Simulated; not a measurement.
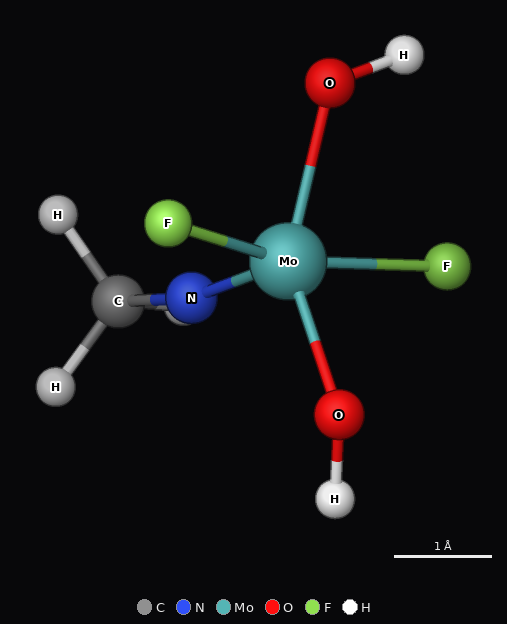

Fig. 1: The structure as given in the input (ball-and-stick view, seen at a tilt). Sticks mark near contacts. Bond lengths as drawn: C–H 1.09 Å, C–N 1.41 Å, F–Mo 1.86 to 1.91 Å, H–O 0.96 Å, Mo–N 1.69 Å and Mo–O 1.87 to 1.89 Å.

Run report: CH$_{5}$F$_{2}$MoNO$_{2}$, molecular dynamics

The run: molecular dynamics of CH$_{5}$F$_{2}$MoNO$_{2}$, SMILES C[N]=[Mo]([OH])([OH])([F])[F]. Method and program: RKS PBE, rpa/def2-SVP.

The geometry comes from this level: PBE0-D4/def2-TZVP.

### The input
```yaml
crystal:
  periodic: [false, false, false]
  atoms:
    - {symbol: C, position_ang: [0.430795, -0.806160, 1.857404]}
    - {symbol: N, position_ang: [0.197532, -0.453620, 0.508156]}
    - {symbol: Mo, position_ang: [-0.015954, 0.304672, -0.984133]}
    - {symbol: O, position_ang: [-1.026492, -0.809197, -2.091730]}
    - {symbol: O, position_ang: [0.634650, 2.084113, -1.002463]}
    - {symbol: F, position_ang: [-1.638326, 1.201219, -0.538330]}
    - {symbol: F, position_ang: [1.570546, -0.115726, -1.859914]}
    - {symbol: H, position_ang: [0.477440, -1.893930, 1.960811]}
    - {symbol: H, position_ang: [1.373222, -0.373873, 2.205924]}
    - {symbol: H, position_ang: [-0.385029, -0.425736, 2.480743]}
    - {symbol: H, position_ang: [-1.568721, -1.539847, -1.785379]}
    - {symbol: H, position_ang: [0.027335, 2.772785, -0.716988]}
basis:
  gaussian: {orbitals: def2-SVP}
hamiltonian: {xc: {name: PBE}}
correlation: {method: rpa}
md: {timestep: 2 fs, n_steps: 50, ensemble: nvt_langevin, temperature: 500, initial_velocities: maxwell_boltzmann, friction: 0.01, seed: 293}
```

Command:
```bash
dft run in.yaml --threads 4 --pin off --events-out ev --progress --plain --max-ram 11315MiB
```

### The program's output
```
Error: forces are implemented only for Hartree–Fock and Kohn–Sham states of molecules, for MP2, coupled cluster and FCI on these and for active spaces without a correction or with SC-NEVPT2: ask for no forces
```

### What the run reported

| quantity | value |
| --- | --- |
| outcome | refused by the program |
| hardware | 4 threads of Arm Neoverse V1, 23 GiB of memory available, shared host |

### Diagnosis

The program refused the input: “forces are implemented only for Hartree–Fock and Kohn–Sham states of molecules, for MP2, coupled cluster and FCI on these and for active spaces without a correction or with SC-NEVPT2: ask for no forces”

Run time: the run behind this (12 atoms in its input) lasted 0.05 s of wall time on 4 threads of Arm Neoverse V1. The machine was shared with other jobs. The program was a development build.
